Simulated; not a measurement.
# MgN$_{2}$O (slab): what the fields show

The calculation's input:

```
crystal:
  lattice:
    - [3.2945171183, 0.0, 0.0]
    - [-1.6472585592, 2.8531355176, 0.0]
    - [0.0, 0.0, 18.8]
  atoms:
    - { symbol: Mg, position: [0.3333333333, 0.6666666667, 0.2127659574] }
    - { symbol: O, position: [0.6666666667, 0.3333333333, 0.2127659574] }
    - { symbol: "N", position: [0.3333333333, 1.0, 0.4095744681] }
    - { symbol: "N", position: [0.3333333333, 1.0, 0.4680851064] }
basis:
  ecutwfc: 420
kpoints:
  mp_grid: { grid: [9, 9, 1] }
hamiltonian:
  xc: pbe
  pseudopotentials: { kind: paw, paw: { folder: soft_1 } }
  dispersion: d3bj
scf:
  occupations: { method: gaussian, width: 0.05 }
output:
  forces: true
  eigenvalues: true
  write_density: true
  write_potential: true
  elf: true
  volumetric_format: npy
efield:
  axis: 3
  dipole_correction: true
  ramp_width: 0.04
```

Launched as:

```sh
dft run input.yaml --threads 1 --pin off --max-ram 3072MiB --backend cpu --events-out ev --progress --plain --runs-dir out
```

A point of a scan over the structure, not its minimum; PAW files of the earlier set (soft_1).

Method: DFT PBE+D3(BJ), scalar-relativistic, plane waves, PAW.

The density is the valence pseudo-density of a PAW calculation; it isn't the true density close to the nuclei.

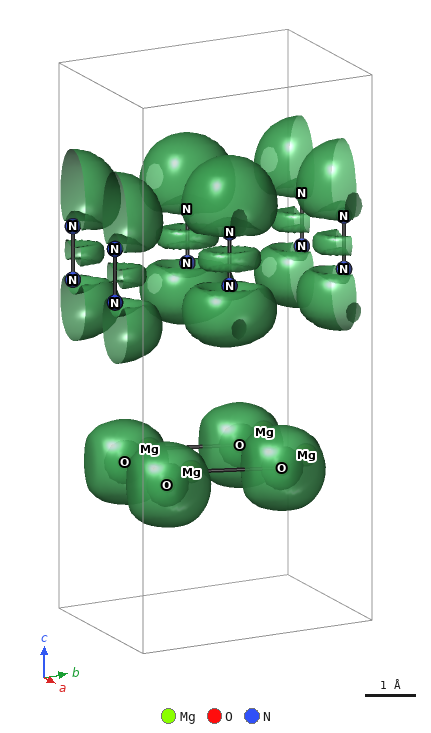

Figure 1. Isosurface of the ELF at 0.75 (green), seen slightly off an axis. Core shells and regions of very low density are left out. Sticks mark near contacts.

> Describe the localisation domains.

At this value the surface marks out one region between bonded N–N atoms (shared pairs), two lobes on N, pointing away from the bonds (lone pairs) and one region wrapped around O (its valence shell), counted in one cell of 4 atoms. Counts are for one cell; the picture repeats the cell along the surface. Along the contacts the grid gives the following. N–N (1.10 Å): the ELF peaks at about 0.85 between the atoms (inside overlapping PAW spheres, so only a guide) (a multiple bond). Mg–O (1.90 Å): the ELF peaks at about 0.85 in the valence shell of O, 0.7 Å from its nucleus, and is about 0.40 at the midpoint; a largely ionic contact.

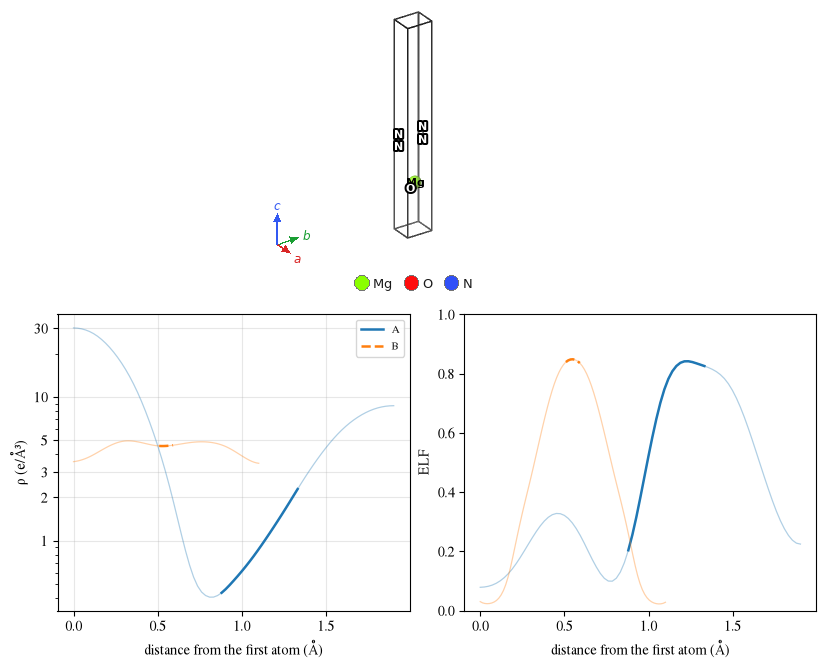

Figure 2. Valence pseudo-density and ELF along straight lines between neighbouring atoms. Thin, pale parts lie inside the atomic spheres. The structure is drawn too.

> Which curve belongs to which contact (Mg–O and N–N)? The first atom named is at distance zero.

Curve A: Mg–O (1.90 Å): ρ is about 0.53 e/Å³ halfway; the ELF peaks at about 0.85 in the valence shell of O, 0.7 Å from its nucleus, and is about 0.40 at the midpoint: a largely ionic contact. Curve B: N–N (1.10 Å): the density is about 4.6 e/Å³ at the midpoint; the ELF peaks at about 0.85 between the atoms (inside overlapping PAW spheres, so only a guide) (a short, multiple covalent bond).

> Metal or insulator at this level of theory?

It is gapped, with a Kohn–Sham gap of 2.2 eV on the k-point mesh (the band edges may lie off the mesh, which would make the gap smaller).

The PBE+D3(BJ) single point behind this (4 atoms in its input) took 18 s of wall time on one thread of Arm Neoverse V1, with a peak memory of 0.4 GiB. The host was shared, and the program was a development build.
